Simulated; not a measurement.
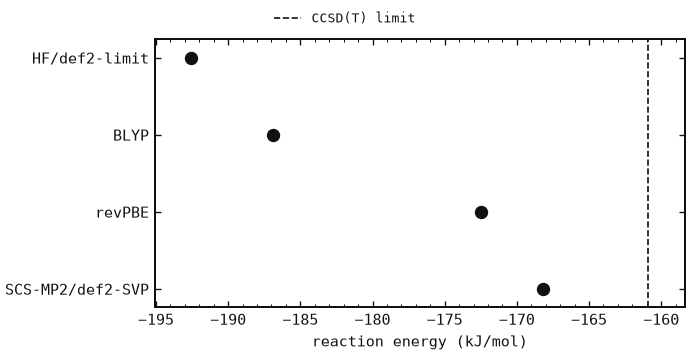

Electronic reaction energy of C₃H₇ClSi (CC(C)[Si]Cl) [singlet] + H₂O (O) → SiHOCl (O[Si]Cl) [singlet] + C₃H₈ (CCC) (SMILES in brackets) at several levels (functionals in def2-TZVPP unless a basis is named), isolated molecules at PBE0-D4 triple-zeta geometries, minima by their frequencies, no zero-point or thermal terms. The line is frozen-core CCSD(T) at the basis limit (MP2 extrapolated from triple and quadruple zeta, plus CCSD(T) less MP2 in a smaller set). The distance of SCS-MP2/def2-SVP to the limit includes basis error.

What range do the values span, the line included?

From −192.5 kJ/mol (HF/def2-limit) to −160.9 kJ/mol (CCSD(T) limit).

What do zero-point energy and temperature add?

Zero-point change 7.7 kJ/mol; at 298.15 K and 1 bar the CCSD(T) limit plus thermal terms gives an enthalpy of reaction of −157.9 and a free energy of −157.9 kJ/mol (harmonic PBE0-D4 modes, ideal gas).

Note: one conformer of each flexible molecule.
